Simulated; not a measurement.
Geometry relaxation, with input and output: Ga4As4C (part 1 of 2)

The run: geometry relaxation of Ga4As4C (slab, 9 atoms in the cell). Method and program: DFT PBE+D3(BJ), scalar-relativistic, plane waves, PAW, PAW set soft_1.

The run did not end well. The input holds or restrains some coordinates. Forces given for the steps count only the free coordinates.

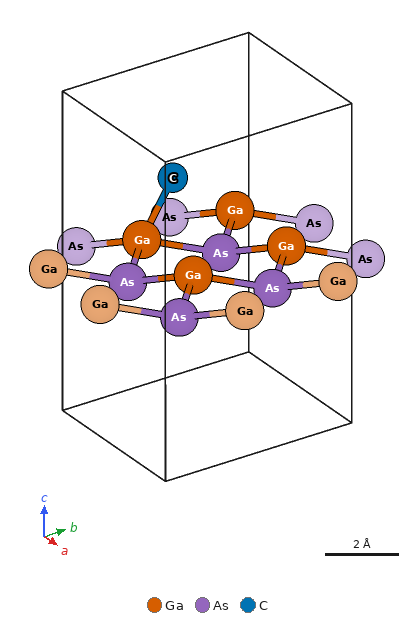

The starting structure (ball-and-stick view of the cell of the calculation, with the vacuum cut short, seen slightly off an axis; neighbours outside the cell are drawn fainter). An atom can appear more than once, as a periodic image.

## What the run reported

| quantity | value |
| --- | --- |
| outcome | stopped at the time limit |
| hardware | 2 threads of Arm Neoverse V2, 24 GiB of memory available, shared host |
| wall time | 31 min (CPU time 62 min) |
| peak memory | 4.6 GiB |

The run was cut off by its time limit, so the output is incomplete.

## Input
```yaml
crystal:
  lattice:
    - [8.0483014919, 0.0, 0.0]
    - [-4.0241507459, 6.9700335493, 0.0]
    - [0.0, 0.0, 16.0876032402]
  atoms:
    - { symbol: Ga, position: [0.1666666667, 0.3333333333, 0.2851638726] }
    - { symbol: Ga, position: [0.1666666667, 0.8333333333, 0.2851638726] }
    - { symbol: Ga, position: [0.6666666667, 0.3333333333, 0.2851638726] }
    - { symbol: Ga, position: [0.6666666667, 0.8333333333, 0.2851638726] }
    - { symbol: As, position: [0.3333333333, 0.1666666667, 0.248638653] }
    - { symbol: As, position: [0.3333333333, 0.6666666667, 0.248638653] }
    - { symbol: As, position: [0.8333333333, 0.1666666667, 0.248638653] }
    - { symbol: As, position: [0.8333333333, 0.6666666667, 0.248638653] }
    - { symbol: C, position: [0.1666666667, 0.5, 0.3773308798], spin: 2.0 }
basis:
  ecutwfc: 420
kpoints:
  mp_grid: { grid: [6, 6, 1] }
hamiltonian:
  xc: pbe
  pseudopotentials: { kind: paw, paw: { folder: soft_1 } }
  dispersion: d3bj
scf:
  occupations: { method: gaussian, width: 0.05 }
output:
  forces: true
  eigenvalues: true
  populations: true
magnetization:
  spin_polarized: true
relax:
  adjacent_minimum: "off"
  f_tol: 0.025
  max_steps: 16
  constraints: [{ sites: [0, 1, 2, 3, 4, 5, 6, 7] }, { sites: [8], fix: xy }]
efield:
  axis: 3
  dipole_correction: true
  ramp_width: 0.04
```

Launched with:
```bash
dft run input.yaml --threads 2 --pin off --max-ram 6144MiB --backend cpu --events-out ev --progress --plain --runs-dir out
```

## Output
```
Engine: dft, aarch64-unknown-linux-gnu
Pseudopotentials: kind: paw
Pseudopotential: Ga, paw, valence charge 13, recommended cutoff 420 eV (normal), [file]
Pseudopotential: As, paw, valence charge 15, recommended cutoff 420 eV (normal), [file]
Pseudopotential: C, paw, valence charge 4, recommended cutoff 420 eV (normal), [file]
Functional definition: PBE
  parameter kappa = 0.804
  parameter beta = 0.06672455060314922
  exchange = pbe_x(kappa = kappa, mu = beta*pi^2/3)
  correlation = pbe_c(beta = beta)
Crystal: 9 atoms, lattice volume = 902.465 Å³
Basis set: ecut = 420 eV, 17639 PW (Γ), exchange–correlation on 108×108×216 points (8 copies of the dense FFT grid, shifted against one another)
Bands: 71, of which v1, the nominal top of the filled ones, is band 58 counted from 1 (57 counted from 0)
Symmetry: 1 space group operations
k-points: 20 of 36 (time reversal used)
Non-local potential: Ga, projectors of the file, l = 0: 2, l = 1: 2, l = 2: 3, l = 3: 1
Non-local potential: As, projectors of the file, l = 0: 2, l = 1: 2, l = 2: 3, l = 3: 1
Non-local potential: C, projectors of the file, l = 0: 2, l = 1: 2, l = 2: 1
PAW form: soft (Blöchl's): semilocal exchange-correlation on the pseudo side does not see the compensation charge
PAW one-centre angular grid: Ga, 590 points (default); XC on 64 Gauss nodes
PAW one-centre angular grid: As, 590 points (default); XC on 64 Gauss nodes
PAW one-centre angular grid: C, 110 points (default); XC on 64 Gauss nodes
Initial density: superposition of atomic densities (neutral atoms: chi_scale 0, normalization atom)
Starting moments: Σ|m| = 2 μB on 1 of 9 sites
Initial wavefunctions: pseudopotential atomic-orbital guess
Functional: x = pbe(κ = 0.804, μ = 0.2195149727645171), c = pbe(β = 0.06672455060314922)
SCF iter   1: F=—  HF=-34803.910020 eV  |F-HF|=—  |Δ(HF+E_count)|=         —  Δρ=1.09e-2 (↑1.07e-2 ↓1.09e-2)  dr2=6.27e0  dr2_m=9.56e-2  M=2.000 μB ∫|m|=2.338 μB  β_m=0.30  ethr=3.10e-3  p=0.000 e·Å  D=4.27e-6 V/Å  ΔV_dip=-0.00 eV  dr2_dipole=1.17e-2  V_vac-E_F(+/−)=6.36/6.36 eV  ⟨swp⟩=7.0  Hψ=11854  notcnv=0  defer=15
efield: sawtooth ramp at fractional position 0.7930 (placed from the atoms, in the widest stretch of the axis that holds none; the zero of the levels goes with the place), width 0.0400; the density the first Hamiltonian is built on has a dipole p = 0.000 e·Å; the dipole correction subtracts the counter field D = 4.27e-6 V/Å, which shifts the + side's vacuum level by -0.00 eV against the − side's; the planar-averaged density in the ramp window peaks in size at 4.7e-6 e/Å³
preconditioner: auto → Resta (q_TF=auto, 1.938 Å⁻¹)  ε∞=1.7  [insulator: Δε(μ)=0.311 eV  Ē_g=13.077 eV  σ=0.050 eV  W_gap=1.00  n_scr=110 (ndim 8)  ℏωp=10.8 eV  f_vac=0.692  D(μ)=0.00/eV (n_scr^D=0)  ε∞_Penn≈1.7  vacuum switching on, ρ_ref=1.2e-2 e/Å³]
spin=Collinear: Resta preconditioning applied to the charge; magnetization (m = ρ↑ − ρ↓) channel mixes plain (no charge-response kernel on spin).
SCF iter   2: F=—  HF=-34802.853588 eV  |F-HF|=—  |Δ(HF+E_count)|=    1.06e0  Δρ=7.61e-3 (↑7.61e-3 ↓6.14e-3)  dr2=1.64e0  dr2_m=7.63e-2  M=1.960 μB ∫|m|=2.180 μB  β_m=0.30  ethr=3.10e-3  p=-0.080 e·Å  D=-1.60e-2 V/Å  ΔV_dip=0.26 eV  dr2_dipole=5.66e-2  V_vac-E_F(+/−)=5.67/5.41 eV  ⟨swp⟩=3.0  Hψ=4311  notcnv=0  defer=284  κ⁻¹=1.0e0(r=1)
SCF iter   3: F=—  HF=-34802.713179 eV  |F-HF|=—  |Δ(HF+E_count)|=   1.40e-1  Δρ=4.85e-3 (↑4.85e-3 ↓4.73e-3)  dr2=6.28e-1  dr2_m=3.94e-2  M=1.998 μB ∫|m|=2.237 μB  β_m=0.30  ethr=1.42e-3  p=0.060 e·Å  D=1.21e-2 V/Å  ΔV_dip=-0.19 eV  dr2_dipole=1.46e-2  V_vac-E_F(+/−)=5.37/5.56 eV  ⟨swp⟩=3.0  Hψ=3573  notcnv=0  defer=275  κ⁻¹=1.4e-1(r=2)
SCF iter   4: F=—  HF=-34802.668002 eV  |F-HF|=—  |Δ(HF+E_count)|=   4.52e-2  Δρ=3.25e-3 (↑3.25e-3 ↓2.59e-3)  dr2=1.35e-1  dr2_m=2.68e-2  M=1.982 μB ∫|m|=2.193 μB  β_m=0.30  ethr=5.42e-4  p=0.004 e·Å  D=8.90e-4 V/Å  ΔV_dip=-0.01 eV  dr2_dipole=8.16e-5  V_vac-E_F(+/−)=5.11/5.12 eV  ⟨swp⟩=2.8  Hψ=3438  notcnv=0  defer=277  κ⁻¹=1.5e-2(r=3)
SCF iter   5: F=—  HF=-34802.685035 eV  |F-HF|=—  |Δ(HF+E_count)|=   1.70e-2  Δρ=1.61e-3 (↑1.61e-3 ↓1.42e-3)  dr2=1.03e-2  dr2_m=1.58e-2  M=1.984 μB ∫|m|=2.185 μB  β_m=0.30  ethr=1.16e-4  p=-0.017 e·Å  D=-3.49e-3 V/Å  ΔV_dip=0.06 eV  dr2_dipole=9.87e-5  V_vac-E_F(+/−)=4.96/4.90 eV  ⟨swp⟩=2.4  Hψ=3502  notcnv=0  defer=277  κ⁻¹=6.9e-4(r=4)
SCF iter   6: F=—  HF=-34802.698349 eV  |F-HF|=—  |Δ(HF+E_count)|=   1.33e-2  Δρ=1.14e-3 (↑1.14e-3 ↓1.10e-3)  dr2=1.17e-3  dr2_m=1.01e-2  M=1.985 μB ∫|m|=2.176 μB  β_m=0.30  ethr=8.90e-6  p=-0.009 e·Å  D=-1.75e-3 V/Å  ΔV_dip=0.03 eV  dr2_dipole=2.32e-6  V_vac-E_F(+/−)=4.93/4.90 eV  ⟨swp⟩=2.1  Hψ=3732  notcnv=0  defer=275  κ⁻¹=1.3e-4(r=5)
SCF iter   7: F=—  HF=-34802.706173 eV  |F-HF|=—  |Δ(HF+E_count)|=   7.82e-3  Δρ=9.00e-4 (↑9.00e-4 ↓8.89e-4)  dr2=2.17e-4  dr2_m=6.55e-3  M=1.985 μB ∫|m|=2.168 μB  β_m=0.30  ethr=1.01e-6  p=-0.009 e·Å  D=-1.82e-3 V/Å  ΔV_dip=0.03 eV  dr2_dipole=2.17e-6  V_vac-E_F(+/−)=4.93/4.90 eV  ⟨swp⟩=2.2  Hψ=3864  notcnv=0  defer=272  κ⁻¹=1.1e-5(r=6)
SCF iter   8: F=—  HF=-34802.711083 eV  |F-HF|=—  |Δ(HF+E_count)|=   4.91e-3  Δρ=7.31e-4 (↑7.31e-4 ↓7.23e-4)  dr2=3.87e-5  dr2_m=4.36e-3  M=1.985 μB ∫|m|=2.160 μB  β_m=1.20  ethr=1.87e-7  p=-0.007 e·Å  D=-1.48e-3 V/Å  ΔV_dip=0.02 eV  dr2_dipole=3.71e-7  V_vac-E_F(+/−)=4.92/4.90 eV  ⟨swp⟩=2.6  Hψ=5103  notcnv=0  defer=272
Mixer restart at iter 8: flushing history
spin-set hold released at iteration 8 (site moments contracting): the magnetisation degrees of freedom join the quasi-Newton model from the next iteration; the mixer history was flushed
SCF iter   9: F=—  HF=-34802.719591 eV  |F-HF|=—  |Δ(HF+E_count)|=   8.51e-3  Δρ=2.32e-4 (↑2.32e-4 ↓2.21e-4)  dr2=1.06e-4  dr2_m=4.02e-4  M=1.987 μB ∫|m|=2.135 μB  β_m=1.20  ethr=1.35e-8  p=-0.008 e·Å  D=-1.56e-3 V/Å  ΔV_dip=0.03 eV  dr2_dipole=4.25e-6  V_vac-E_F(+/−)=4.93/4.90 eV  ⟨swp⟩=16.8  Hψ=16758  notcnv=0  κ⁻¹=1.0e0(r=1)
density mixer auto → broyden: gapped, with many states about μ (density of states about μ 0.33 of a free-electron gas's, 110 screened modes)
SCF iter  10: F=—  HF=-34802.720541 eV  |F-HF|=—  |Δ(HF+E_count)|=   9.50e-4  Δρ=7.35e-5 (↑7.35e-5 ↓5.71e-5)  dr2=7.05e-5  dr2_m=1.69e-5  M=1.985 μB ∫|m|=2.115 μB  β_m=1.20  ethr=3.34e-8  p=-0.010 e·Å  D=-1.91e-3 V/Å  ΔV_dip=0.03 eV  dr2_dipole=6.78e-8  V_vac-E_F(+/−)=4.93/4.90 eV  ⟨swp⟩=3.0  Hψ=5632  notcnv=0  κ⁻¹=5.6e-2(r=2)
SCF iter  11: F=—  HF=-34802.720666 eV  |F-HF|=—  |Δ(HF+E_count)|=   1.25e-4  Δρ=3.28e-5 (↑2.67e-5 ↓3.28e-5)  dr2=2.86e-5  dr2_m=4.26e-7  M=1.985 μB ∫|m|=2.109 μB  β_m=1.20  ethr=3.34e-8  p=-0.010 e·Å  D=-1.91e-3 V/Å  ΔV_dip=0.03 eV  dr2_dipole=1.05e-6  V_vac-E_F(+/−)=4.93/4.90 eV  ⟨swp⟩=2.2  Hψ=3304  notcnv=0  κ⁻¹=1.5e-2(r=3)
SCF iter  12: F=—  HF=-34802.720731 eV  |F-HF|=—  |Δ(HF+E_count)|=   6.54e-5  Δρ=1.70e-5 (↑1.66e-5 ↓1.70e-5)  dr2=7.59e-6  dr2_m=1.54e-7  M=1.985 μB ∫|m|=2.107 μB  β_m=1.20  ethr=1.35e-8  p=-0.010 e·Å  D=-2.06e-3 V/Å  ΔV_dip=0.03 eV  dr2_dipole=4.94e-8  V_vac-E_F(+/−)=4.93/4.90 eV  ⟨swp⟩=8.6  Hψ=10974  notcnv=0  κ⁻¹=3.3e-3(r=4)
SCF iter  13: F=-34802.720772 eV  HF=-34802.720767 eV  |F-HF|=5.27e-6  |Δ(HF+E_count)|=   3.54e-5  Δρ=5.66e-6 (↑5.11e-6 ↓5.66e-6)  dr2=7.24e-7  dr2_m=2.72e-8  M=1.985 μB ∫|m|=2.107 μB  ethr=6.54e-9  p=-0.010 e·Å  D=-2.08e-3 V/Å  ΔV_dip=0.03 eV  dr2_dipole=6.43e-9  V_vac-E_F(+/−)=4.93/4.90 eV  ⟨swp⟩=6.3  Hψ=9710  notcnv=0
SCF 1 converged in 13 iterations: F = -34802.720772 eV  dr2 = 7.24e-7
  greatest PAW one-centre occupation: 0.999 electrons in one spin orbital (limit 2), on the As atom at site 5 (counted from 0), in its partial waves of l = 2
relax step   1: F+E_penalty+E_count = -34802.72077191 eV  Δ(F+E_penalty+E_count) = +0.000e0 eV  max|allowed force component| = 3.912e-1 eV/Å  Δτ_max = 0.0000 Å  (13 SCF iters, dr2 threshold 1.56e-5 eV, accepted)
Initial density: handed on by an earlier stage of this run
Starting moments: Σ|m| = 2 μB on 1 of 9 sites; this step starts from the density that it was given
Initial wavefunctions: those handed on with the density
iter 1 solved again at ethr=5.31e-6 eV; its pass at ethr=3.10e-3 eV (dr2=6.16e-3 eV) is discarded
SCF iter   1: F=—  HF=-34802.729243 eV  |F-HF|=—  |Δ(HF+E_count)|=         —  Δρ=5.31e-4 (↑5.31e-4 ↓4.26e-4)  dr2=6.28e-3  dr2_m=1.01e-3  M=1.981 μB ∫|m|=2.101 μB  β_m=1.20  ethr=5.31e-6  p=-0.010 e·Å  D=-2.08e-3 V/Å  ΔV_dip=0.03 eV  dr2_dipole=1.41e-4  V_vac-E_F(+/−)=4.96/4.92 eV  ⟨swp⟩=1.7  Hψ=6968  notcnv=0  defer=271
efield: sawtooth ramp at fractional position 0.7930 (handed on by an earlier solve), width 0.0400; the density the first Hamiltonian is built on has a dipole p = -0.010 e·Å; the dipole correction subtracts the counter field D = -2.08e-3 V/Å, which shifts the + side's vacuum level by +0.03 eV against the − side's; the planar-averaged density in the ramp window peaks in size at 4.9e-6 e/Å³
preconditioner: auto → Resta (q_TF=auto, 1.938 Å⁻¹)  ε∞=1.6  [insulator: Δε(μ)=0.055 eV  Ē_g=13.403 eV  σ=0.050 eV  W_gap=0.55  n_scr=110 (ndim 8)  ℏωp=10.8 eV  f_vac=0.713  D(μ)=0.87/eV (n_scr^D=2)  ε∞_Penn≈1.6  vacuum switching on, ρ_ref=1.3e-2 e/Å³]
spin=Collinear: Resta preconditioning applied to the charge; magnetization (m = ρ↑ − ρ↓) channel mixes plain (no charge-response kernel on spin).
SCF iter   2: F=—  HF=-34802.730351 eV  |F-HF|=—  |Δ(HF+E_count)|=   1.11e-3  Δρ=2.19e-4 (↑2.19e-4 ↓1.97e-4)  dr2=2.13e-3  dr2_m=9.43e-5  M=1.966 μB ∫|m|=2.085 μB  β_m=0.28  ethr=5.31e-6  p=-0.018 e·Å  D=-3.59e-3 V/Å  ΔV_dip=0.06 eV  dr2_dipole=3.14e-4  V_vac-E_F(+/−)=4.94/4.88 eV  ⟨swp⟩=2.0  Hψ=3442  notcnv=0  defer=271
preconditioner: auto → LDOS  [metal: Δε(μ)=0.025 eV  Ē_g=13.408 eV  σ=0.050 eV  W_gap=0.26  n_scr=110 (ndim 8)  ℏωp=10.8 eV  f_vac=0.713  D(μ)=1.29/eV (n_scr^D=2)]
spin=Collinear: LDOS preconditioning applied to the charge; magnetization (m = ρ↑ − ρ↓) channel mixes plain (no charge-response kernel on spin).
density mixer auto → msr1: a metal under ldos (density of states about μ 0.33 of a free-electron gas's, 110 screened modes)
SCF iter   3: F=—  HF=-34802.730106 eV  |F-HF|=—  |Δ(HF+E_count)|=   2.45e-4  Δρ=1.60e-4 (↑1.60e-4 ↓1.28e-4)  dr2=3.17e-4  dr2_m=6.16e-5  M=1.970 μB ∫|m|=2.089 μB  β_m=0.47  ethr=1.84e-6  p=-0.012 e·Å  D=-2.44e-3 V/Å  ΔV_dip=0.04 eV  dr2_dipole=2.04e-5  V_vac-E_F(+/−)=4.93/4.89 eV  ⟨swp⟩=2.0  Hψ=2989  notcnv=0  defer=271
SCF iter   4: F=—  HF=-34802.730150 eV  |F-HF|=—  |Δ(HF+E_count)|=   4.41e-5  Δρ=6.78e-5 (↑6.78e-5 ↓3.99e-5)  dr2=1.01e-4  dr2_m=1.22e-5  M=1.968 μB ∫|m|=2.086 μB  β_m=0.54  ethr=2.73e-7  p=-0.010 e·Å  D=-1.97e-3 V/Å  ΔV_dip=0.03 eV  dr2_dipole=1.22e-5  V_vac-E_F(+/−)=4.92/4.89 eV  ⟨swp⟩=2.0  Hψ=3285  notcnv=0  defer=271
iter 5 did not close the SCF: its close was put off for a magnetic moment that had not settled (scf_convergence_deferred on its scf_iter line)
SCF iter   5: F=-34802.730161 eV  HF=-34802.730155 eV  |F-HF|=5.86e-6  |Δ(HF+E_count)|=   5.05e-6  Δρ=2.38e-5 (↑2.38e-5 ↓1.55e-5)  dr2=7.45e-6  dr2_m=2.06e-6  M=1.968 μB ∫|m|=2.085 μB  β_m=0.57  ethr=8.25e-9  p=-0.008 e·Å  D=-1.57e-3 V/Å  ΔV_dip=0.03 eV  dr2_dipole=2.42e-8  V_vac-E_F(+/−)=4.92/4.90 eV  ⟨swp⟩=10.3  Hψ=12582  notcnv=0
iter 6 did not close the SCF: its close was put off for a magnetic moment that had not settled (scf_convergence_deferred on its scf_iter line)
SCF iter   6: F=-34802.730164 eV  HF=-34802.730162 eV  |F-HF|=2.26e-6  |Δ(HF+E_count)|=   7.02e-6  Δρ=9.58e-6 (↑8.32e-6 ↓9.58e-6)  dr2=1.30e-6  dr2_m=3.78e-7  M=1.968 μB ∫|m|=2.085 μB  β_m=0.60  ethr=6.42e-9  p=-0.008 e·Å  D=-1.60e-3 V/Å  ΔV_dip=0.03 eV  dr2_dipole=1.34e-8  V_vac-E_F(+/−)=4.92/4.90 eV  ⟨swp⟩=6.4  Hψ=10373  notcnv=0
SCF iter   7: F=-34802.730165 eV  HF=-34802.730165 eV  |F-HF|=6.07e-7  |Δ(HF+E_count)|=   2.47e-6  Δρ=3.72e-6 (↑2.91e-6 ↓3.72e-6)  dr2=1.34e-7  dr2_m=5.16e-8  M=1.967 μB ∫|m|=2.085 μB  ethr=1.12e-9  p=-0.008 e·Å  D=-1.59e-3 V/Å  ΔV_dip=0.03 eV  dr2_dipole=9.14e-10  V_vac-E_F(+/−)=4.92/4.90 eV  ⟨swp⟩=6.1  Hψ=9421  notcnv=0
SCF 2 converged in 7 iterations: F = -34802.730165 eV  dr2 = 1.34e-7
[... from here on the iterations of each SCF are left out, up to the last one ...]
relax step   2: F+E_penalty+E_count = -34802.73016522 eV  Δ(F+E_penalty+E_count) = -9.393e-3 eV  max|allowed force component| = 2.674e-1 eV/Å  Δτ_max = 0.0285 Å  (7 SCF iters, dr2 threshold 9.57e-6 eV, accepted)
efield: sawtooth ramp at fractional position 0.7930 (handed on by an earlier solve), width 0.0400; the density the first Hamiltonian is built on has a dipole p = -0.008 e·Å; the dipole correction subtracts the counter field D = -1.59e-3 V/Å, which shifts the + side's vacuum level by +0.03 eV against the − side's; the planar-averaged density in the ramp window peaks in size at 4.9e-6 e/Å³
preconditioner: auto → LDOS  [metal: Δε(μ)=0.042 eV  Ē_g=13.423 eV  σ=0.050 eV  W_gap=0.39  n_scr=110 (ndim 8)  ℏωp=10.8 eV  f_vac=0.714  D(μ)=1.84/eV (n_scr^D=2)]
spin=Collinear: LDOS preconditioning applied to the charge; magnetization (m = ρ↑ − ρ↓) channel mixes plain (no charge-response kernel on spin).
density mixer auto → msr1: a metal under ldos (density of states about μ 0.35 of a free-electron gas's, 110 screened modes)
SCF 3 converged in 12 iterations: F = -34802.738209 eV  dr2 = 4.83e-8
```
